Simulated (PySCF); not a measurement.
**C₃H₆B₂: NMR shielding calculation**

- system: C₃H₆B₂
- method: GIAO PBE0/pcSseg-1 NMR shielding, non-relativistic, gas phase (PySCF 2.14.0)

The geometry comes from this level: GFN2-xTB, MD frame at 1000 fs, 300 K. It belongs to a series of runs on one base structure; here: MD frame at 1000 fs, 300 K. Figures and captions count atoms from 1; the log counts them from 0 in places.

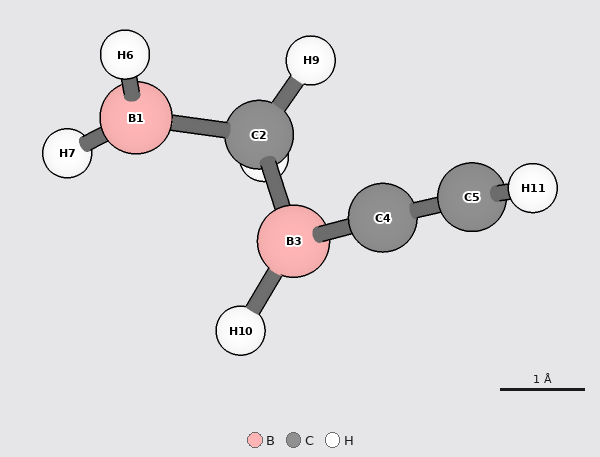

The structure as given in the input (ball-and-stick view, seen at a tilt; atoms are numbered from 1 in the order of the input).

Input file:
```
{"job": {"kind": "nmr", "xc": "PBE0", "basis": "pcSseg-1", "pop": false}, "charge": 0, "multiplicity": 1}
B     -1.605400    -0.365300     0.888900
C     -0.895600    -0.045800    -0.487700
B     -0.149900    -1.480700    -0.678000
C      1.373700    -1.455700    -0.544500
C      2.514000    -1.228000    -0.805600
H     -1.011100    -0.082800     1.885000
H     -2.684800    -0.646000     0.822000
H     -1.579800     0.154800    -1.328600
H     -0.276200     0.837400    -0.462600
H     -0.888900    -2.477300    -0.854100
H      3.540300    -1.285300    -0.748300
```

The first line tells a small driver script what to run in PySCF; the rest is the geometry in Å.

Hardware: 1 CPU thread, shared host.

Launch command:
```bash
OMP_NUM_THREADS=1 python <driver script> task.json out
```

Output:
```
coarse grid: 9152 points
cycle   1  E = -167.1917579744  dE =  3.312e-01  |g| = 4.120e-01  |ddm| = 2.822e+00
cycle   2  E = -167.1857689192  dE =  5.989e-03  |g| = 4.412e-01  |ddm| = 8.079e-01
cycle   3  E = -167.2352542129  dE = -4.949e-02  |g| = 1.020e-01  |ddm| = 4.251e-01
cycle   4  E = -167.2374038551  dE = -2.150e-03  |g| = 4.464e-02  |ddm| = 9.364e-02
cycle   5  E = -167.2379196297  dE = -5.158e-04  |g| = 8.538e-03  |ddm| = 3.588e-02
cycle   6  E = -167.2379389385  dE = -1.931e-05  |g| = 2.060e-03  |ddm| = 9.070e-03
cycle   7  E = -167.2379401293  dE = -1.191e-06  |g| = 4.146e-04  |ddm| = 2.203e-03
final grid: 88272 points
cycle   8  E = -167.2665041971  dE = -2.931e-05  |g| = 5.257e-03  |ddm| = 2.058e-02
cycle   9  E = -167.2665035163  dE =  6.808e-07  |g| = 5.630e-03  |ddm| = 9.478e-03
cycle  10  E = -167.2665117977  dE = -8.281e-06  |g| = 6.530e-04  |ddm| = 4.692e-03
cycle  11  E = -167.2665118846  dE = -8.695e-08  |g| = 3.266e-04  |ddm| = 6.566e-04
cycle  12  E = -167.2665119088  dE = -2.415e-08  |g| = 1.258e-04  |ddm| = 2.930e-04
cycle  13  E = -167.2665119130  dE = -4.211e-09  |g| = 1.690e-05  |ddm| = 1.001e-04
cycle  14  E = -167.2665119131  dE = -7.469e-11  |g| = 5.193e-06  |ddm| = 2.269e-05
```

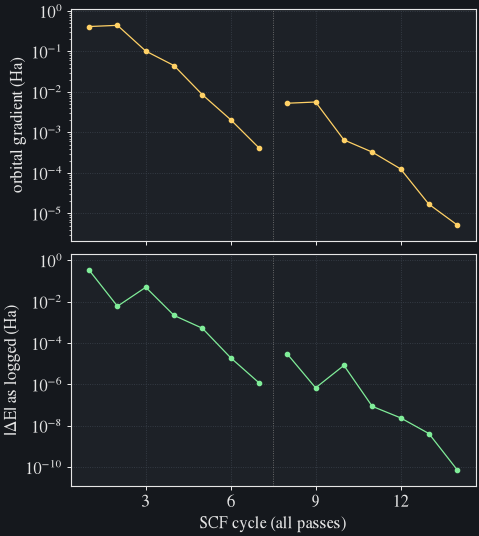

Convergence of the self-consistent field: orbital gradient and size of the energy change against the SCF cycle. The dotted line marks the change from a coarse to the final integration grid. The first 7 cycles use a coarse grid, the final grid takes over at cycle 8, and the field converges after 14 cycles in all.

```
converged SCF energy = -167.2665119131

GIAO shielding tensors (ppm)
atom      isotropic    diamagn.    paramagn.     s11        s22        s33       span
  0 B        5.869     193.381    -187.512    -85.542    -31.788    134.938    220.480
  1 C      108.096     255.581    -147.485      1.556    145.143    177.589    176.032
  2 B       25.153     192.161    -167.007    -67.721     12.510    130.671    198.392
  3 C       79.726     262.972    -183.246    -34.250    -17.616    291.044    325.294
  4 C       48.421     261.512    -213.091      0.900     24.458    119.905    119.005
  5 H       23.343      29.549      -6.206     14.081     27.189     28.760     14.680
  6 H       22.715      30.449      -7.734     11.789     28.022     28.335     16.546
  7 H       27.769      30.221      -2.453     25.151     27.595     30.560      5.409
  8 H       27.889      34.563      -6.674     25.834     26.754     31.078      5.245
  9 H       23.602      26.613      -3.011     18.741     25.031     27.035      8.294
 10 H       27.034      32.225      -5.191     24.775     26.212     30.116      5.341
```

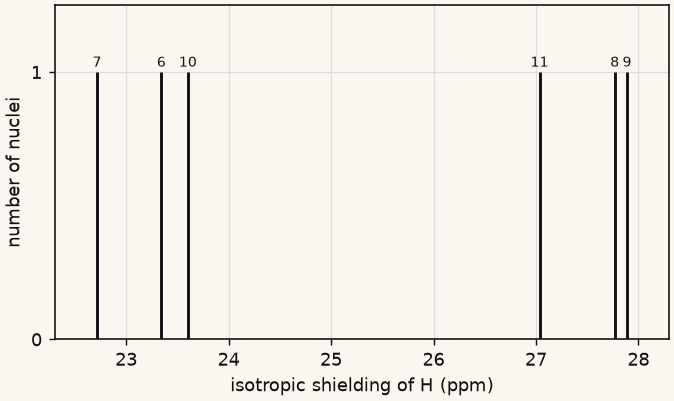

Isotropic shieldings of the hydrogen nuclei in this fixed geometry, labelled by atom number; shielding grows to the right, so chemical shift grows to the left. The least shielded is H7 (22.7 ppm), the most shielded H9 (27.9 ppm).

Results in brief:

```csv
quantity,value
outcome,converged
total energy,−167.266512 hartree
HOMO,−7.94 eV
LUMO,−2.73 eV
dipole moment,0.89 D
"isotropic shielding, B",5.9 to 25.2 ppm
"isotropic shielding, C",48.4 to 108.1 ppm
"isotropic shielding, H",22.7 to 27.9 ppm
wall time,19 s
peak memory,0.54 GiB
```

Hardware used: one thread of Intel Xeon at 2.5 GHz. The machine was shared with other jobs.
